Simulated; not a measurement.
# Ni_Si in SiC: formation energy and charge states

Ni on a Si site (Ni_Si) in SiC (F4̄3m), in a supercell of 54 atoms. The total energies were computed with r²SCAN. Formation energies are given with chemical potentials of the pure elements. For Si that is the Si-rich limit. Other conditions shift all charge states alike, by an amount that depends on the compounds of Ni too. Each straight piece belongs to one charge state, whose charge is the slope; dots mark the transition levels.

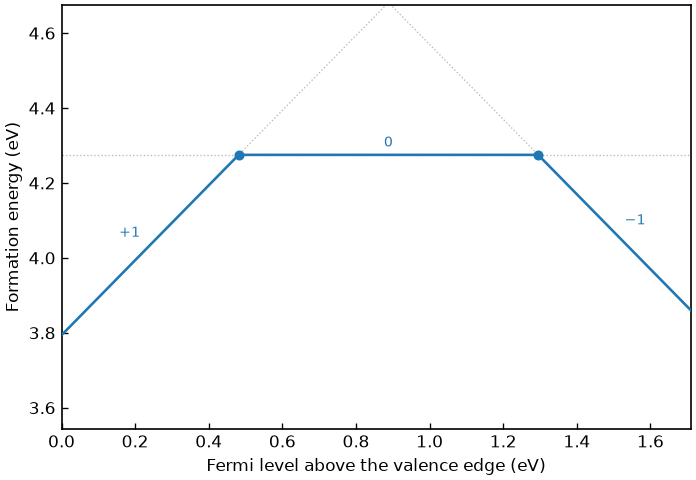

From the valence edge to the conduction edge the lowest charge state goes +1 → 0 → −1. The transition levels are ε(+1/0) = 0.48 eV and ε(0/−1) = 1.29 eV above the valence edge.

Charge states from +1 to −1 were run. The corrections for finite cell size reach 0.22 eV. The gap is 1.71 eV in r²SCAN, as a rule still less than the measured one. The chemical potential of Ni is that of the pure element; where a compound with the host's elements holds it more firmly, the true limit is lower, which raises all these energies alike and leaves the levels alone.

Measured cost of this study's runs, whether or not they are used above, all on 4 threads of Arm Neoverse V1, shared host:

| run | level | formula | atoms | charge | k-mesh | cutoff | runs | wall time |
| --- | --- | --- | --- | --- | --- | --- | --- | --- |
| relaxation of atoms | r2SCAN, spin-polarised | Si26NiC27 | 54 | -1 | 2×2×2 | 500 eV | 1 | 7.4 min |
| relaxation of atoms | r2SCAN | Si26NiC27 | 54 | 0 | 2×2×2 | 500 eV | 1 | 2.9 min |
| relaxation of atoms | r2SCAN, spin-polarised | Si26NiC27 | 54 | 0 | 2×2×2 | 500 eV | 1 | 5.9 min |
| relaxation of atoms | r2SCAN, spin-polarised | Si26NiC27 | 54 | +1 | 2×2×2 | 500 eV | 1 | 7.2 min |
| relaxation of atoms | r2SCAN | SiC | 2 | 0 | 6×6×6 | 500 eV | 1 | 1.2 s |
| SCF and fields at the nuclei, from a saved state | r2SCAN, spin-polarised | Si26NiC27 | 54 | -1 | 2×2×2 | 500 eV | 1 | 64 s |
| SCF, from a saved state | r2SCAN | Si26NiC27 | 54 | 0 | 2×2×2 | 500 eV | 3 | 36 to 42 s each |
| SCF and fields at the nuclei, from a saved state | r2SCAN, spin-polarised | Si26NiC27 | 54 | 0 | 2×2×2 | 500 eV | 1 | 59 s |
| SCF and fields at the nuclei, from a saved state | r2SCAN, spin-polarised | Si26NiC27 | 54 | +1 | 2×2×2 | 500 eV | 1 | 57 s |
| SCF and bands | r2SCAN | SiC | 2 | 0 | 6×6×6 | 500 eV | 1 | 1.9 s |
| place-levels (post-processing) | r2SCAN | Si26NiC27 | 54 | 0 | – | – | 1 | 0.39 s |

Each time is that of one step. Some steps read the files of earlier runs, which need not all be listed here.
